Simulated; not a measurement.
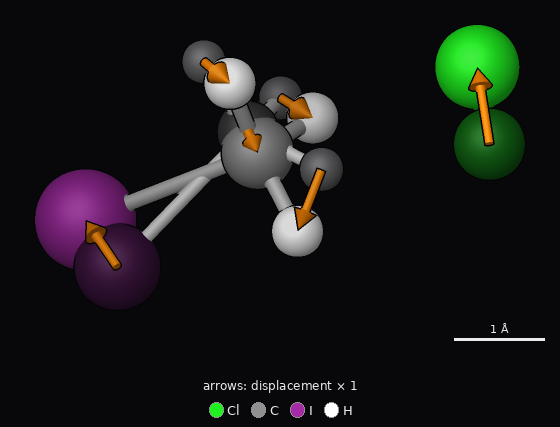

A relaxation of CH₃ClI (charge −1) (coarse preliminary run). The starting structure is drawn faded, the final one solid; orange arrows show the displacements, at their true length. The two geometries are superimposed by the best rigid fit.

The picture is a ball-and-stick view, seen at a tilt.

Level of theory: RKS PBE-D4/def2-SVPD. Settings: force threshold 0.03 eV/Å; at most 250 steps.

What happened in the run?

The energy falls by 0.114 eV in 13 geometry steps. Largest force component: 0.74 eV/Å at the start, 0.004 eV/Å at the end. The forces were under the threshold at step 3 (counted from 0), but the run went on from there. The largest move after the best rigid fit is that of the Cl atom, 0.95 Å. By element the largest moves are Cl 0.95 Å, I 0.75 Å, H 0.74 Å, C 0.30 Å. Some distances before and after: C–I 2.141 → 2.281 Å, C–H 1.083 → 1.097 Å. Bond angles that change, for instance: I–C–H 110.6° → 105.6°, H–C–H 110.4° → 113.1°, H–C–H 110.5° → 113.1°. Cost: 12 s on 4 threads of Intel Xeon @ 2.80GHz, with other jobs on the host.

Limits of the set-up: the start holds two separate molecules, 2.2 Å apart at their closest, whose relative position is a soft coordinate.
